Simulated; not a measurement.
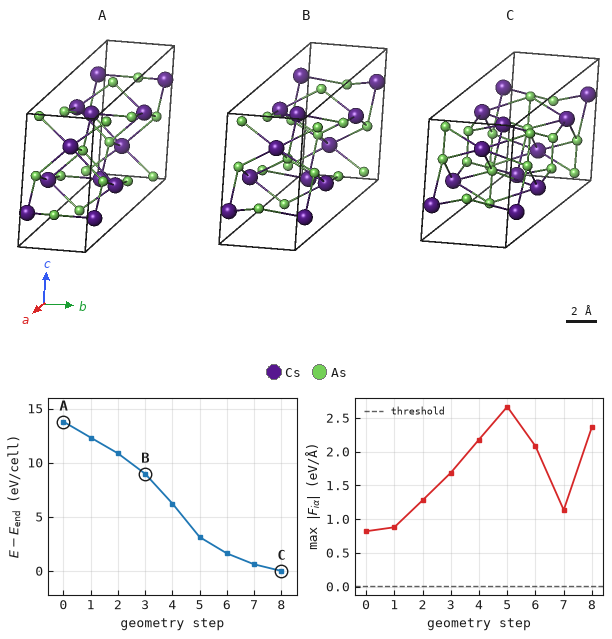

Frames of a relaxation of solid Cs$_{2}$As$_{3}$ (built on the Ga2O3-12 type type), marked on the history of the run. Style: ball-and-stick. Shown: the conventional cell (2 times the calculation's cell), slightly off an axis. Lengths and directions refer to the drawn axes.

The calculation used DFT, PBEsol, plane waves, PAW.

Input
```yaml
crystal:
  lattice:
    - [9.6088849, -2.38457614, 0.0]
    - [9.6088849, 2.38457614, 0.0]
    - [-2.16603284, 0.0, 8.84225713]
  atoms:
    - { symbol: Cs, position: [0.3411617, 0.3411617, 0.68526966] }
    - { symbol: Cs, position: [0.6588383, 0.6588383, 0.31473034] }
    - { symbol: Cs, position: [0.9095256, 0.9095256, 0.205214] }
    - { symbol: Cs, position: [0.0904744, 0.0904744, 0.794786] }
    - { symbol: As, position: [0.50353087, 0.50353087, 0.74333591] }
    - { symbol: As, position: [0.49646913, 0.49646913, 0.25666409] }
    - { symbol: As, position: [0.82662894, 0.82662894, 0.43676984] }
    - { symbol: As, position: [0.17337106, 0.17337106, 0.56323016] }
    - { symbol: As, position: [0.16450498, 0.16450498, 0.10915408] }
    - { symbol: As, position: [0.83549502, 0.83549502, 0.89084592] }
kpoints:
  mp_grid: { grid: [4, 4, 4] }
hamiltonian:
  xc: pbesol
scf:
  occupations: { method: fermi_dirac, width: 0.03 }
relax:
  f_tol: 0.01
  cell: {}
  max_steps: 120
output:
  write_density: true
  write_potential: true
  elf: true
  volumetric_format: npy
```

Launched with:
```bash
dft run input.yaml --threads 4 --pin off --max-ram 4608MiB --backend cpu --events-out ev --progress --plain --runs-dir out
```

**What happens along the run?**

The run was cut off at its time limit before the relaxation converged, so the last structure is only a point on the way. Over 8 geometry steps the energy falls by 13.787 eV per cell of the calculation. The largest force component goes from 0.82 to 2.4 eV/Å. Pressure: 2.82 GPa at the start and 0.84 GPa at the end. The largest moves relative to the cell, 1.28 Å, are those of As7 and As8. As7 goes roughly along [−1 0 3]. By element the largest moves are As 1.28 Å, Cs 0.43 Å. The volume changes by +23.3 %, with a 19.218 → 20.426 Å (+6.3 %), b 4.769 → 6.010 Å (+26.0 %), c 9.104 → 8.306 Å (−8.8 %), β 103.8° → 101.5°. Near-neighbour distances that change, for instance: As5–As6 4.400 → 2.105 Å, As7–As10 4.097 → 2.216 Å, Cs3–As6 2.885 → 3.706 Å, Cs3–As10 2.877 → 3.633 Å. New bonds form: As5–As6 (4.40 → 2.10 Å), As7–As10 (4.10 → 2.22 Å), As8–As9 (4.10 → 2.22 Å). Among the angles between lasting bonds that change: As5–Cs1–As8 169.7° → 130.5°, As7–Cs1–As7 94.3° → 130.3°, Cs1–As7–Cs1 94.3° → 130.3°. The space group stays C2/m (No. 12). Cost: 5.8 min on 4 threads of Intel(R) Xeon(R) Processor @ 2.50GHz (Skylake/Cascade Lake) (shared host), peak memory 1.4 GiB. From step 0 to 3: As atoms move most (0.58 Å), volume +15.9 %, energy −4.813 eV per cell of the calculation. From step 3 to 8: As atoms move most (0.75 Å), volume +6.4 %, energy −8.974 eV per cell of the calculation.
